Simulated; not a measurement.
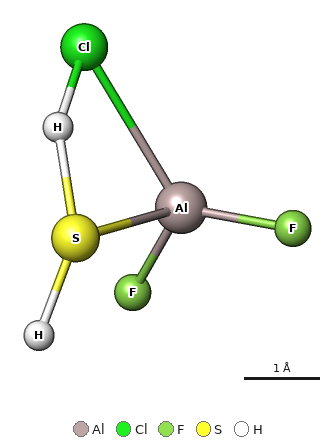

*The input geometry (ball-and-stick view, seen at a tilt). Sticks mark near contacts.*

Bond lengths as drawn: Al–Cl 2.58 Å, Al–F 1.69 Å, Al–S 2.56 Å, Cl–H 1.55 Å and H–S 1.40 to 1.59 Å.

Geometry relaxation, with input and output: AlH2SClF2

The run: geometry relaxation of AlH2SClF2. Method and program: RKS r2SCANh-D4/def2-SVP.

The input holds or restrains some coordinates. It belongs to a series of runs on one base structure; here: pulled along the bonds that form and break, towards end B.

The input:
```yaml
crystal:
  periodic: [false, false, false]
  atoms:
    - { symbol: Al, position_ang: [0.0, 0.0, 0.0] }
    - { symbol: Cl, position_ang: [0.0, 0.0, 2.58] }
    - { symbol: F, position_ang: [1.4635, 0.0, -0.845] }
    - { symbol: F, position_ang: [-1.4635, 0.0, -0.845] }
    - { symbol: S, position_ang: [0.107, -2.427, 0.8072] }
    - { symbol: H, position_ang: [-0.6505, -3.2374, -0.0469] }
    - { symbol: H, position_ang: [0.0643, -1.4595, 2.0709] }
basis:
  gaussian: { orbitals: def2-SVP }
hamiltonian:
  xc: r2scanh
  dispersion: d4
relax:
  f_tol: 0.15
  max_steps: 25
  restrain:
    - { distance: [0, 4], at: 2.26, k: 30.0 }
    - { distance: [6, 1], at: 1.37, k: 30.0 }
    - { distance: [0, 1], at: 3.43, k: 30.0 }
    - { distance: [6, 4], at: 2.6, k: 30.0 }
output:
  orbitals: {}
```

Run as:
```bash
dft run input.yaml --threads 4 --pin off --max-ram 5120MiB --backend cpu --events-out ev --progress --plain --runs-dir out
```

Output:
```
The last accepted step is kept in [file] (removed where the run ends without a failure and the disk answers)
Engine: dft, x86_64-unknown-linux-gnu
Functional definition: r2SCANh
  parameter a = 0.1
  parameter k0 = 0.174
  parameter k1 = 0.065
  parameter a1 = 4.9479
  exchange = (1 - a)*r2scan_x(k0 = k0, k1 = k1, a1 = a1) + a*exact_x
  correlation = r2scan_c
899 factors; integrals over basis functions are off by at most 4.4e-4 eV
mean field evaluation 1: about -35402.7543 eV, gradient 4.9e1 eV
mean field evaluation 2: about -35392.0030 eV, gradient 9.5e1 eV
mean field evaluation 4: about -35406.8498 eV, gradient 2.4e0 eV
mean field evaluation 8: about -35406.8696 eV, gradient 2.2e-1 eV
mean field evaluation 16: about -35406.8697 eV, gradient 4.6e-5 eV
mean field -35406.86965399 eV, -1301.1784601459 hartree, gradient 4.6e-5 eV, S^2 0.000000; 0 other end points of the search recorded, 0 dependent functions left out
the calculation of the forces begins
reference -35406.86966434 eV, -1301.1784605264 hartree; 33, 33 occupied and 59, 59 virtual orbitals, 899 factors
relax step   1: F+E_penalty+E_count = -35406.91464077 eV  Δ(F+E_penalty+E_count) = +0.000e0 eV  max|allowed force component| = 3.326e0 eV/Å  E_restraint = 27.89502745 eV  max|allowed force component, restraints' pulls added| = 2.860e1 eV/Å  Δτ_max = 0.0000 Å  (26 SCF iters, accepted)
  distance Al 0 - S 4 = 2.5600 Å
  distance H 6 - Cl 1 = 1.5471 Å
  distance Al 0 - Cl 1 = 2.5800 Å
  distance H 6 - S 4 = 1.5921 Å
these checks for a lower state are left out or cut short: starts, cluster_reference, orbital_swaps, neighbouring_geometries, increment
899 factors; integrals over basis functions are off by at most 3.7e-4 eV
mean field -35407.11025212 eV, -1301.1873019642 hartree, gradient 7.8e-6 eV, S^2 0.000000; 0 other end points of the search recorded, 0 dependent functions left out
[... from here on the field's lines of each further geometry are left out, up to the last ...]
relax step   2: F+E_penalty+E_count = -35407.15468794 eV  Δ(F+E_penalty+E_count) = -2.400e-1 eV  max|allowed force component| = 3.354e0 eV/Å  E_restraint = 11.73817730 eV  max|allowed force component, restraints' pulls added| = 1.775e1 eV/Å  Δτ_max = 0.1949 Å  (33 SCF iters, accepted)
relax step   3: F+E_penalty+E_count = -35407.41830656 eV  Δ(F+E_penalty+E_count) = -2.636e-1 eV  max|allowed force component| = 3.213e0 eV/Å  E_restraint = 3.02537179 eV  max|allowed force component, restraints' pulls added| = 8.388e0 eV/Å  Δτ_max = 0.1948 Å  (32 SCF iters, accepted)
relax step   4: F+E_penalty+E_count = -35407.86262579 eV  Δ(F+E_penalty+E_count) = -4.443e-1 eV  max|allowed force component| = 1.832e0 eV/Å  E_restraint = 0.19542755 eV  max|allowed force component, restraints' pulls added| = 1.933e0 eV/Å  Δτ_max = 0.1945 Å  (27 SCF iters, accepted)
relax step   5: F+E_penalty+E_count = -35408.12326913 eV  Δ(F+E_penalty+E_count) = -2.606e-1 eV  max|allowed force component| = 1.417e0 eV/Å  E_restraint = 0.01146303 eV  max|allowed force component, restraints' pulls added| = 9.118e-1 eV/Å  Δτ_max = 0.1946 Å  (30 SCF iters, accepted)
relax step   6: F+E_penalty+E_count = -35408.22096182 eV  Δ(F+E_penalty+E_count) = -9.769e-2 eV  max|allowed force component| = 8.891e-1 eV/Å  E_restraint = 0.03442339 eV  max|allowed force component, restraints' pulls added| = 5.395e-1 eV/Å  Δτ_max = 0.1950 Å  (28 SCF iters, accepted)
relax step   7: F+E_penalty+E_count = -35408.22875008 eV  Δ(F+E_penalty+E_count) = -7.788e-3 eV  max|allowed force component| = 1.184e0 eV/Å  E_restraint = 0.02442903 eV  max|allowed force component, restraints' pulls added| = 3.745e-1 eV/Å  Δτ_max = 0.0920 Å  (27 SCF iters, accepted)
relax step   8: F+E_penalty+E_count = -35408.24002179 eV  Δ(F+E_penalty+E_count) = -1.127e-2 eV  max|allowed force component| = 1.113e0 eV/Å  E_restraint = 0.02548055 eV  max|allowed force component, restraints' pulls added| = 2.151e-1 eV/Å  Δτ_max = 0.0880 Å  (27 SCF iters, accepted)
relax step   9: F+E_penalty+E_count = -35408.20596635 eV  Δ(F+E_penalty+E_count) = +3.406e-2 eV  max|allowed force component| = 1.436e0 eV/Å  E_restraint = 0.01339570 eV  max|allowed force component, restraints' pulls added| = 1.070e0 eV/Å  Δτ_max = 0.1464 Å  (27 SCF iters, rejected (line search))
the calculation of the forces begins
reference -35408.20154002 eV, -1301.2274060546 hartree; 33, 33 occupied and 59, 59 virtual orbitals, 899 factors
relax step  10: F+E_penalty+E_count = -35408.24666437 eV  Δ(F+E_penalty+E_count) = -6.643e-3 eV  max|allowed force component| = 1.020e0 eV/Å  E_restraint = 0.02706838 eV  max|allowed force component, restraints' pulls added| = 6.538e-2 eV/Å  Δτ_max = 0.0732 Å  (29 SCF iters, accepted)
  distance Al 0 - S 4 = 2.2353 Å
  distance H 6 - Cl 1 = 1.3368 Å
  distance Al 0 - Cl 1 = 3.4205 Å
  distance H 6 - S 4 = 2.5989 Å
899 factors; integrals over basis functions are off by at most 5.4e-4 eV
mean field evaluation 96: about -35408.2015 eV, gradient 5.6e-4 eV
```

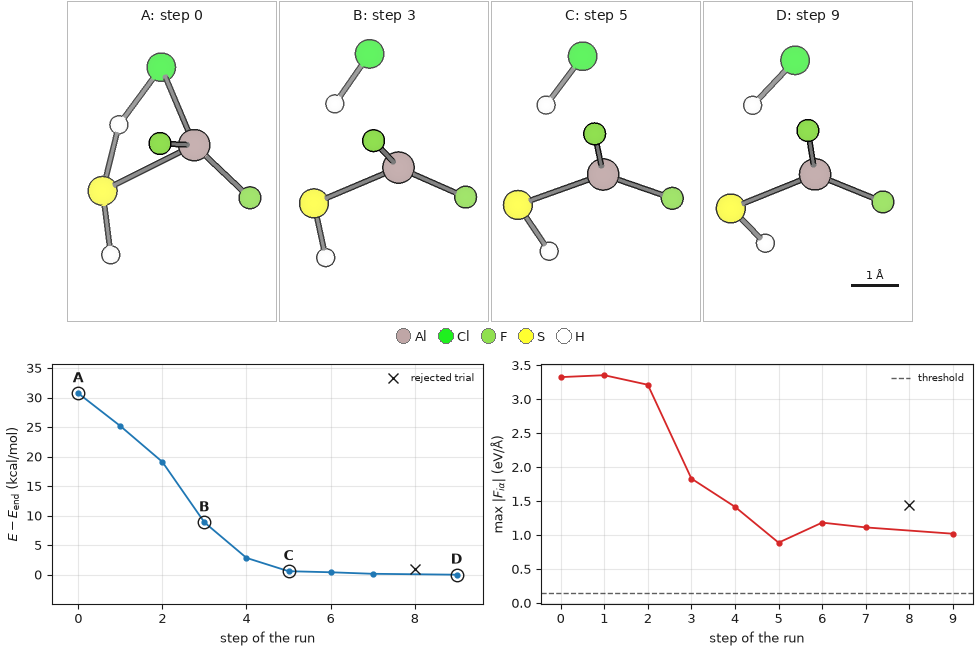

*Frames of the restrained relaxation (ball-and-stick view, seen at a tilt) above the curves, on which the letters mark them (the first geometry is step 0 here and step 1 in the log).*

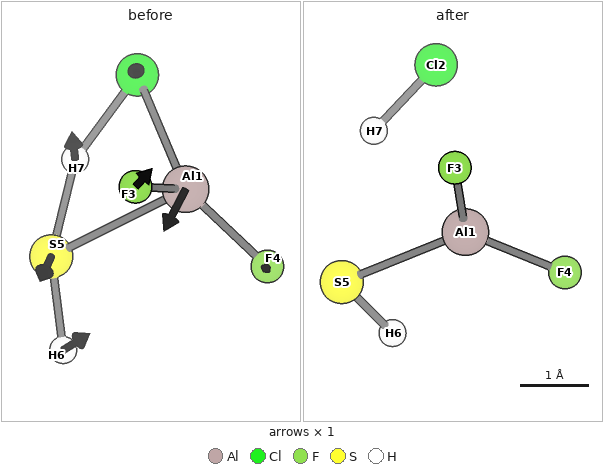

*Before (left) and after (right) the restrained relaxation, at one scale (ball-and-stick view, seen at a tilt). The black arrows give the displacements, at true length.*

The largest move after the best rigid fit is that of Al1, 0.74 Å. Largest moves by element: Al 0.74 Å, S 0.60 Å, H 0.54 Å, F 0.38 Å, Cl 0.33 Å. Distances before and after: S5–H7 1.592 → 2.599 Å, Al1–Cl2 2.580 → 3.421 Å, Al1–S5 2.560 → 2.235 Å, Cl2–H7 1.547 → 1.337 Å. Bonds break: Al1–Cl2 (2.58 → 3.42 Å), S5–H7 (1.59 → 2.60 Å). Among the angles that change: F3–Al1–S5 97.0° → 120.0°, Al1–S5–H6 109.5° → 91.6°, F4–Al1–S5 101.2° → 118.2°. After 9 geometry steps the energy has fallen by 30.7 kcal/mol. The largest force component goes from 3.3 to 1 eV/Å. The line search rejected the trial step at point 8 (counted from 0) and went back. (Atoms are counted from 1 in the order of the input.)

```
mean field -35408.20152963 eV, -1301.2274056729 hartree, gradient 1.4e-5 eV, S^2 0.000000; 1 other end points of the search recorded, 0 dependent functions left out
the calculation of the forces begins
reference -35408.20154002 eV, -1301.2274060546 hartree; 33, 33 occupied and 59, 59 virtual orbitals, 899 factors
Total energy: -35408.24667476 eV, -1301.2290647259 hartree
Atom 0 at     0.101034    -0.566248    -0.476214 Å, force     0.031021    -0.661075     0.473155 eV/Å
Atom 1 at    -0.099977    -0.027877     2.895679 Å, force     0.191404    -1.020256    -0.587006 eV/Å
Atom 2 at     1.426727     0.368916    -0.756709 Å, force    -0.002764    -0.011886     0.024064 eV/Å
Atom 3 at    -1.403897    -0.082010    -0.946604 Å, force     0.026307     0.003489     0.027331 eV/Å
Atom 4 at     0.345734    -2.647174     0.302579 Å, force    -0.095719     0.722985    -0.234435 eV/Å
Atom 5 at    -0.981845    -2.884408     0.196736 Å, force     0.026596     0.012609     0.009950 eV/Å
Atom 6 at     0.133024    -1.285099     2.505733 Å, force    -0.176845     0.954134     0.286940 eV/Å
Dipole moment:    -0.139800    -0.380713     0.034119 e Å
```

Trajectory as extended XYZ (Å, eV, eV/Å), 10 frames, from step=1 to step=10:
```
7
Properties=species:S:1:pos:R:3:forces:R:3 step=1 energy=-35406.91464
Al    0.0000    0.0000    0.0000    0.1200  -3.3257  -0.0033
Cl    0.0000    0.0000    2.5800    0.2508   0.7121  -1.2156
F     1.4635    0.0000   -0.8450   -0.9271   0.9685   0.7533
F    -1.4635    0.0000   -0.8450    0.8850   0.7992   0.7783
S     0.1070   -2.4270    0.8072    0.8454   0.2564  -1.7659
H    -0.6505   -3.2374   -0.0469   -0.0297   0.8374   1.2188
H     0.0643   -1.4595    2.0709   -1.1443  -0.2478   0.2345
7
Properties=species:S:1:pos:R:3:forces:R:3 step=2 energy=-35407.15469
Al    0.0027   -0.1111   -0.1244   -0.0907  -3.3540   0.3805
Cl    0.0033    0.0032    2.7576    0.1821  -0.7145  -1.4176
F     1.4787    0.0125   -0.8605   -0.1644   0.9871   0.2725
F    -1.4773    0.0102   -0.8589    0.2085   0.8205   0.2729
S     0.1357   -2.4492    0.6368    1.1616   1.6486   0.3977
H    -0.6685   -3.2473   -0.0550   -0.8124   0.0469  -0.1780
H     0.0462   -1.3422    2.2254   -0.4846   0.5654   0.2720
7
Properties=species:S:1:pos:R:3:forces:R:3 step=3 energy=-35407.41831
Al    0.0034   -0.2310   -0.2459   -0.2044  -3.2133   0.4842
Cl    0.0047    0.0103    2.8881    0.0815  -0.5263  -0.9111
F     1.4890    0.0308   -0.8651    0.4258   1.0410  -0.0111
F    -1.4872    0.0263   -0.8638   -0.3560   0.8559  -0.0578
S     0.1689   -2.4626    0.4852    1.7482   1.9328   1.0616
H    -0.6900   -3.2528   -0.0708   -1.5384  -0.4966  -0.8014
H     0.0320   -1.2448    2.3936   -0.1568   0.4066   0.2356
7
Properties=species:S:1:pos:R:3:forces:R:3 step=4 energy=-35407.86263
Al   -0.0002   -0.3848   -0.3650    0.0469  -1.8321   0.0017
Cl    0.0048    0.0447    2.9749    0.0205  -0.4573  -0.5993
F     1.5041    0.0827   -0.8582   -0.2913   0.6360   0.1711
F    -1.5054    0.0678   -0.8632    0.1861   0.4360   0.0832
S     0.2324   -2.4962    0.3852    1.3001   1.0962   0.6440
H    -0.7329   -3.2397   -0.0868   -1.2206  -0.2331  -0.4809
H     0.0181   -1.1985    2.5343   -0.0415   0.3544   0.1801
7
Properties=species:S:1:pos:R:3:forces:R:3 step=5 energy=-35408.12327
Al    0.0155   -0.5415   -0.4792    0.1530  -0.7261   0.7592
Cl    0.0063    0.0902    2.9006   -0.0216  -1.4166  -0.6190
F     1.4613    0.1904   -0.7808   -0.1920   0.2246  -0.1026
F    -1.4765    0.1002   -0.7956    0.2884  -0.1126  -0.0713
S     0.3270   -2.5878    0.3816   -0.1669   0.5647  -0.3862
H    -0.8108   -3.1559   -0.0748   -0.0726   0.1259   0.0987
H    -0.0019   -1.2196    2.5695    0.0117   1.3402   0.3212
7
Properties=species:S:1:pos:R:3:forces:R:3 step=6 energy=-35408.22096
Al    0.0758   -0.5712   -0.4555    0.3557  -0.3788   0.4460
Cl    0.0059    0.0325    2.9112   -0.0281  -0.8891  -0.5184
F     1.4287    0.3154   -0.8194   -0.3103  -0.1627   0.0987
F    -1.4279   -0.0156   -0.8571    0.1190  -0.1077   0.0251
S     0.3532   -2.6274    0.3800   -0.6236   0.5432  -0.5061
H    -0.9111   -3.0097    0.0064    0.4558   0.1676   0.2212
H    -0.0038   -1.2480    2.5556    0.0315   0.8274   0.2335
7
Properties=species:S:1:pos:R:3:forces:R:3 step=7 energy=-35408.22875
Al    0.0816   -0.5726   -0.4697    0.2296  -0.4683   0.5498
Cl   -0.0363    0.0228    2.8896    0.1039  -1.1837  -0.5634
F     1.4244    0.3458   -0.7644   -0.1847  -0.1192   0.0344
F    -1.4206   -0.0484   -0.9094    0.0693  -0.0640  -0.0017
S     0.3381   -2.6338    0.3585   -0.4054   0.6055  -0.4252
H    -0.9517   -2.9668    0.0626    0.2960   0.1003   0.1364
H     0.0853   -1.2709    2.5540   -0.1086   1.1294   0.2698
7
Properties=species:S:1:pos:R:3:forces:R:3 step=8 energy=-35408.24002
Al    0.0971   -0.5650   -0.4779    0.1136  -0.5547   0.5061
Cl   -0.0445   -0.0066    2.8927    0.0924  -1.1132  -0.5478
F     1.4249    0.3689   -0.7756   -0.1126  -0.0805   0.0362
F    -1.4131   -0.0803   -0.9355    0.0702  -0.0163   0.0178
S     0.3451   -2.6309    0.3363   -0.2383   0.6397  -0.3167
H    -0.9673   -2.9144    0.1316    0.1597   0.0512   0.0533
H     0.0787   -1.2955    2.5496   -0.0850   1.0737   0.2511
7
Properties=species:S:1:pos:R:3:forces:R:3 step=9 energy=-35408.20597 accepted=F
Al    0.1209   -0.5993   -0.5105   -0.0919  -0.4293   0.6946
Cl   -0.1679   -0.0231    2.8578    0.4416  -1.4364  -0.6975
F     1.4334    0.3793   -0.7077   -0.0555  -0.1211  -0.0765
F    -1.4041   -0.0845   -0.8890    0.1704  -0.0751  -0.0619
S     0.3496   -2.6766    0.2775   -0.4032   0.6888  -0.3020
H    -1.0048   -2.8500    0.2303    0.3599   0.0249   0.0240
H     0.1936   -1.2697    2.4628   -0.4214   1.3481   0.4193
7
Properties=species:S:1:pos:R:3:forces:R:3 step=10 energy=-35408.24666
Al    0.1010   -0.5662   -0.4762    0.0310  -0.6611   0.4732
Cl   -0.1000   -0.0279    2.8957    0.1914  -1.0203  -0.5870
F     1.4267    0.3689   -0.7567   -0.0028  -0.0119   0.0241
F    -1.4039   -0.0820   -0.9466    0.0263   0.0035   0.0273
S     0.3457   -2.6472    0.3026   -0.0957   0.7230  -0.2344
H    -0.9818   -2.8844    0.1967    0.0266   0.0126   0.0100
H     0.1330   -1.2851    2.5057   -0.1768   0.9541   0.2869
```

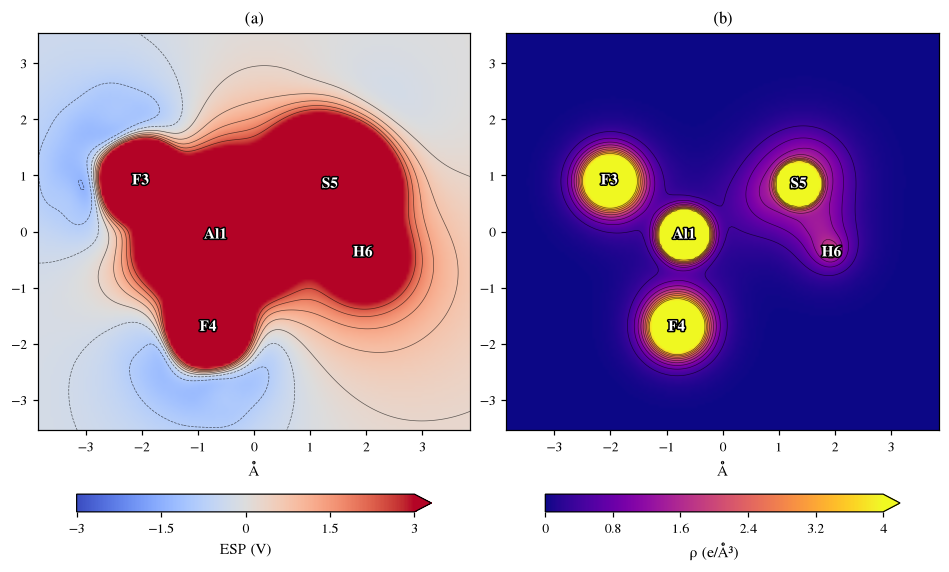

*(a) molecular electrostatic potential; (b) electron density on the plane of atoms Al1, S5 and H6.*

The section cuts through Al, F, S and H sites. Al–F (1.65 Å): ρ at the midpoint is about 0.83 e/Å³.

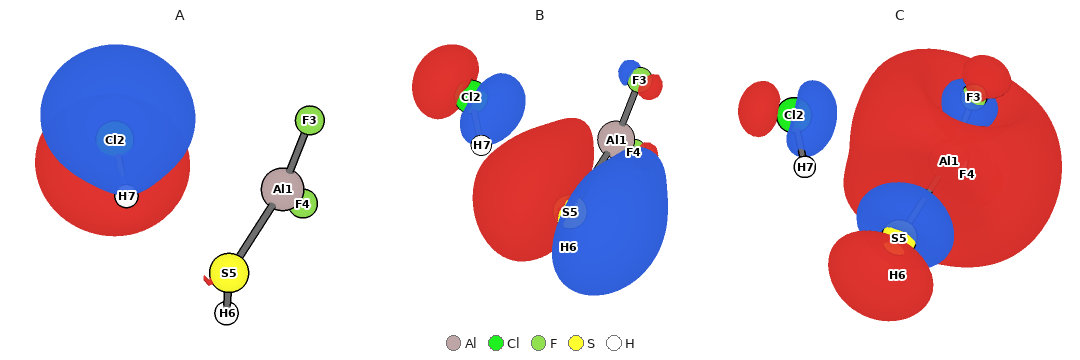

*Three frontier orbitals at ±0.06 Å⁻³ᐟ² (red and blue are the two phases).*

A is the HOMO−1 (−9.00 eV). B is the HOMO (−7.89 eV). C is the LUMO (−1.20 eV). It lies mainly on Al1 (55 %), S5 (20 %), F4 (10 %) and F3 (10 %). The HOMO–LUMO gap is 6.69 eV between the orbital energies.

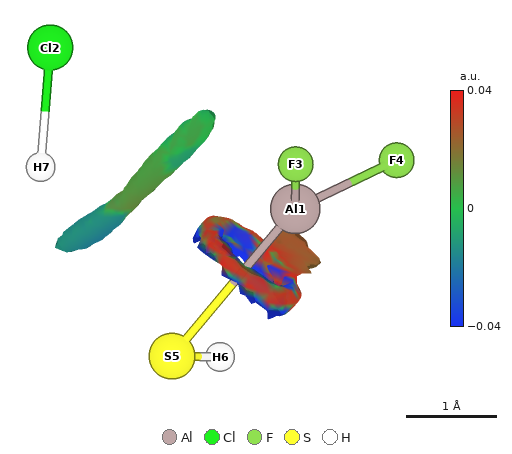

*Non-covalent interaction (NCI) plot: the surface where the reduced density gradient is 0.5, for densities under 0.05 a.u., coloured by sign(λ₂)ρ; seen at a tilt.*

Results in brief:

| quantity | value |
| --- | --- |
| outcome | converged under the restraints of the input |
| total energy | −35408.2467 eV |
| mean-field energy | −35408.2015 eV |
| largest force (length of the vector) at the end, held atoms and coordinates included | 1.193 eV/Å |
| hardware | 4 threads of Intel Xeon (Granite Rapids), 32 GiB of memory available, shared host |
| wall time | 12 s (CPU time 42 s) |
| peak memory | 0.24 GiB |
